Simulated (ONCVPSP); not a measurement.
## Re: pseudopotential generation

Rhenium (Re, Z = 75), core [Xe], reference valence 4f14 5d5 6s1 6p1, valence charge 21. Level asked for: ONCV potential, PBE, fully relativistic, made with ONCVPSP 4.0.1.

## The input
```
# ATOM AND REFERENCE CONFIGURATION
# atsym  z   nc   nv     iexc    psfile
  Re 75.00   11    4        4      upf
#
#   n    l    f
    1    0    2.00
    2    0    2.00
    2    1    6.00
    3    0    2.00
    3    1    6.00
    3    2   10.00
    4    0    2.00
    4    1    6.00
    4    2   10.00
    5    0    2.00
    5    1    6.00
    4    3   14.00
    5    2    5.00
    6    0    1.00
    6    1    1.00
#
# PSEUDOPOTENTIAL AND OPTIMIZATION
# lmax
    3
#
#   l,   rc,      ep,       ncon, nbas, qcut
    0    2.60    0.00    5   10    2.90
    1    2.75    0.00    3    7    3.00
    2    1.75    0.00    3    7    5.60
    3    0.95    0.00    4    9   20.00
#
# LOCAL POTENTIAL
# lloc, lpopt,  rc(5),   dvloc0
    4    5    0.70    0.00
#
# VANDERBILT-KLEINMAN-BYLANDER PROJECTORs
# l, nproj, debl
    0    1    1.40
    1    1    0.90
    2    1    2.50
    3    1    1.50
#
# MODEL CORE CHARGE
# icmod, fcfact, rcfact
    3    3.75    1.05
#
# LOG DERIVATIVE ANALYSIS
# epsh1, epsh2, depsh
   -3.00    5.00    0.02
#
# OUTPUT GRID
# rlmax, drl
    6.00    0.01
#
# TEST CONFIGURATIONS
# ncnf
    4
# nvcnf
#   n    l    f
    4
    4    3   14.00
    5    2    5.00
    6    0    2.00
    6    1    0.00
#
    4
    4    3   14.00
    5    2    5.00
    6    0    1.00
    6    1    0.00
#
    4
    4    3   14.00
    5    2    5.00
    6    0    0.00
    6    1    0.00
#
    4
    4    3   14.00
    5    2    5.50
    6    0    1.50
    6    1    0.00
#
```

Hardware: 1 CPU thread, shared host.

Command:
```bash
oncvpspr.x < Re.dat > Re.out
```

## The program's output (extracts)
```
ONCVPSP  (Optimized Norm-Conservinng Vanderbilt PSeudopotential)
relativistic version 4.0.1

#   n    l    f        energy (Ha)
    1    0    2.00    -2.6299623D+03
    2    0    2.00    -4.5570262D+02
    2    1    6.00    -3.8307158D+02    -4.3598545D+02
    3    0    2.00    -1.0554201D+02
    3    1    6.00    -8.5263146D+01    -9.6754434D+01
    3    2   10.00    -6.8037340D+01    -7.0531252D+01
    4    0    2.00    -2.2072955D+01
    4    1    6.00    -1.5727984D+01    -1.8408637D+01
    4    2   10.00    -9.2240843D+00    -9.7192916D+00
    5    0    2.00    -3.1870116D+00
    5    1    6.00    -1.6771536D+00    -2.0805844D+00
    4    3   14.00    -1.5707384D+00    -1.6630335D+00
    5    2    5.00    -2.3998941D-01    -2.7337506D-01
    6    0    1.00    -2.5943778D-01
    6    1    1.00    -7.1954132D-02    -9.4105805D-02

Reference configufation results
  iterations    30
  all-electron total energy (Ha)   -1.67176034D+04

Begin loop to  construct optimized pseudo wave functions
and semi-local pseudopoentials for all angular momenta

Calculating optimized projector #   1

 for l=   0

    Fraction of norm inside rc  0.397822
    Optimizing pswf for qcut=   2.90 a_B^-1,  ecut=   4.21 Ha
    Residual kinetic energy error=  3.48D-04 Ha
 ERROR pspot:  first pseudo wave function has node,          program will stop
 ERROR pspot: try changing psp parameters for this l
```

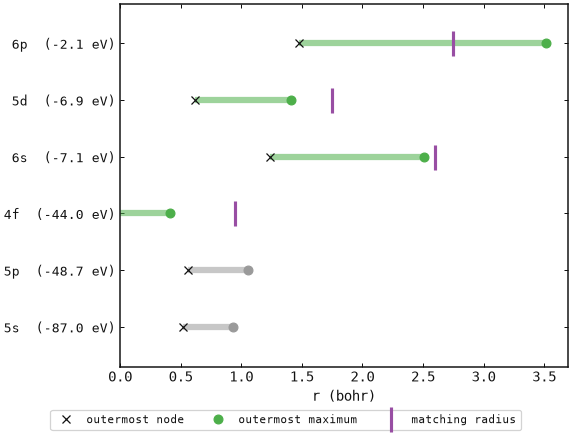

Fig. 1: Outer shells of the all-electron reference atom: each bar runs from the outermost node (or the nucleus) to the outermost maximum of u(r); the tick is the radius chosen for the pseudo-wave. Shells without a tick have no pseudo-wave of their own. Levels, nodes and maxima are from ld1.x, scalar-relativistic.

- Radii against the shells: 4f: 0.95 bohr, outside the maximum; 6s: 2.60 bohr, outside the maximum; 5d: 1.75 bohr, outside the maximum; 6p: 2.75 bohr, between node and maximum.

## Outcome

| quantity | value |
| --- | --- |
| outcome | ended with an error |

## Diagnosis

The generator stopped with the message “ERROR pspot: first pseudo wave function has node, program will stop”. In words: the optimised pseudo-wave of the first projector has a node, so the radial equation cannot be inverted for a potential. It was at work on the s channel when it stopped.

The ONCVPSP run behind this lasted 0.5 s of wall time on one thread (processor not recorded).
